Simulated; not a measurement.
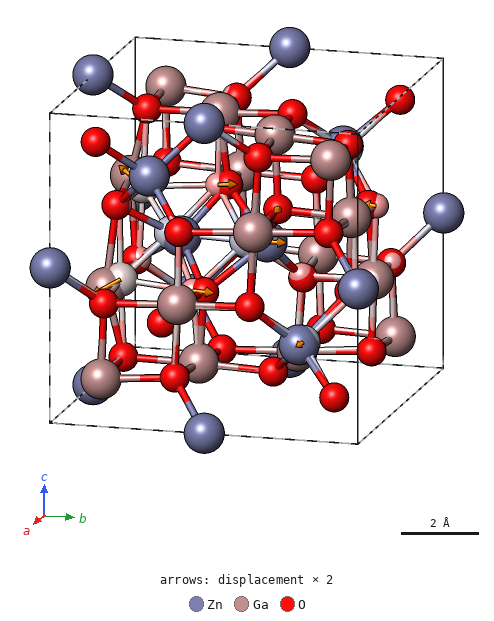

A relaxation of a defect cell of composition Zn9Ga16O32. The starting structure is drawn faded, the final one solid; orange arrows show the displacements, 2 times their true length.

A ball-and-stick model of the cell of the calculation (origin shifted), seen slightly off an axis.

The atoms of the start lie slightly off their symmetric places, so part of the fall in energy undoes that.

Method: DFT, PBEsol, PAW, plane waves. (plane-wave cutoff 420 eV; k-point mesh 1 × 1 × 1; mesh shifted by (0.25, 0.25, 0.25); no spin polarisation; atoms relaxed in a fixed cell; force threshold 0.03 eV/Å; at most 80 steps)

Q: What happened in the run?

A: A Zn atom moves most: 0.55 Å along +b. By element the largest moves are Zn 0.55 Å, Ga 0.48 Å, O 0.31 Å. The lattice vectors keep their values. Some distances before and after: Ga–Zn 1.717 → 2.411 Å, Ga–O 1.998 → 2.652 Å, Ga–O 2.012 → 2.659 Å, Ga–Zn 1.848 → 2.412 Å. Bonds break, among them: Ga–O (2.00 → 2.65 Å), Ga–O (2.01 → 2.66 Å). Among the angles between lasting bonds that change: O–Zn–O 109.2° → 139.6°, O–Ga–O 178.7° → 158.7°, O–Ga–O 178.3° → 158.8°. After 5 accepted moves (6 points after the start) the energy has fallen by 9.953 eV per cell of the calculation. Largest force component: 18 eV/Å at the start, 0.011 eV/Å at the end. The line search rejected the trial step at point 4 of the run. The run took 13 s on 1 × NVIDIA H100 80GB HBM3 with 4 threads of AMD EPYC 7R13 Processor, peak memory 1.3 GiB.

Limits of the set-up: the periodic images lie only 8.3 Å apart, so the values are limited by the cell's size.
